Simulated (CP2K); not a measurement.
Consider malonaldehyde enol at its PBE geometry (Å).

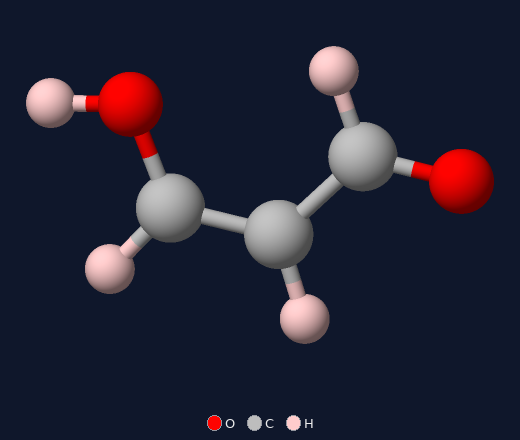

The molecule (oxygen red, carbon light grey, hydrogen pink).

```xyz
9

O     2.5329   -0.6616   -0.4711
C     1.4794   -0.2637    0.0312
C     0.1949   -0.3080   -0.6539
C    -0.9641    0.1331   -0.1151
O    -1.0294    0.6753    1.1337
H     1.4745    0.1579    1.0616
H     0.1699   -0.7240   -1.6596
H    -1.9086    0.0771   -0.6619
H    -1.9494    0.9139    1.3352
```

Method: CP2K XAS_TDP, all-electron GAPW, PBEh(45%), aug-cc-pVDZ, TDA, GW2X-corrected core level, no relativity.

Q: Predict the bright core excitations at the O K edge.

Leading lines: O1 530.69 eV and O5 535.77 eV. The leading line of an atom is its first one with 35 % of the strongest within 2.5 eV of its lowest line over the strength cut. Core ionisation energies at this level: O1 537.33 and O5 540.24 eV.

The first six lines of each atom with a strength over 0.0015:

| atom | energy (eV) | states | strength, one atom | above the computed threshold |
| --- | --- | --- | --- | --- |
| O1 (bonded to C) | 530.69 | 1 | 0.0421 |  |
|  | 536.80 | 1 | 0.0016 |  |
|  | 538.02 | 1 | 0.0024 | yes |
|  | 538.30 | 2 | 0.0015 | yes |
|  | 538.83 | 1 | 0.0022 | yes |
|  | 538.93 | 1 | 0.0022 | yes |
| O5 (bonded to C and H) | 535.77 | 1 | 0.0121 |  |
|  | 536.25 | 1 | 0.0174 |  |
|  | 538.73 | 1 | 0.0069 |  |
|  | 539.09 | 1 | 0.0069 |  |
|  | 539.40 | 1 | 0.0056 |  |
|  | 539.57 | 1 | 0.0216 |  |

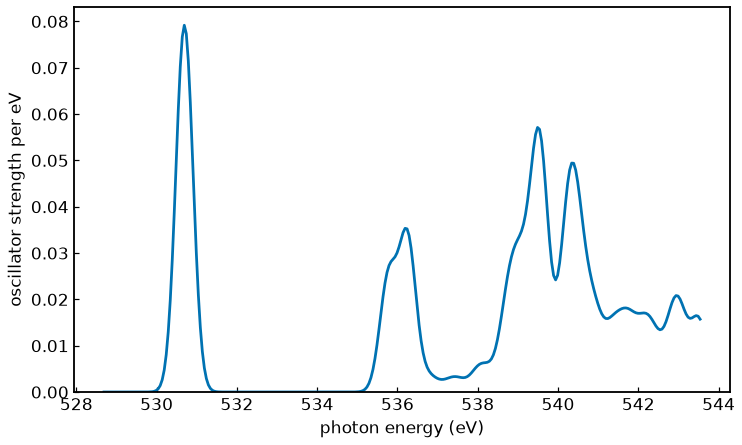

All atoms added, broadened by 0.5 eV.

Lines are vertical, at one geometry, with no vibrational structure. GW2X ionisation energies and lines can be off by 1 to 2 eV either way, and a good line position may hide errors that cancel. These values hold no scalar relativity, about 0.4 eV for O 1s. Rydberg lines, and the discretised continuum above threshold, depend on the basis and the box.

Run time: 15 s on 2 threads of Arm Neoverse V2, shared host (CP2K, core-level spectrum, PBEh(45%), all-electron, C3H4O2, 9 atoms, basis aug-cc-pVDZ).

[Banner, clock and machine lines of the logs are left out without a mark of their own.]

[Logs are printed without paths, hosts, clocks, repeated set-up lines and the standing remarks that a program may print on its own settings, such as how far it seeks lower states.]

[Hosts, paths, dates, database ids (printed as entryN), source tags and the programs' standing remarks are cut or masked in the printed files.]
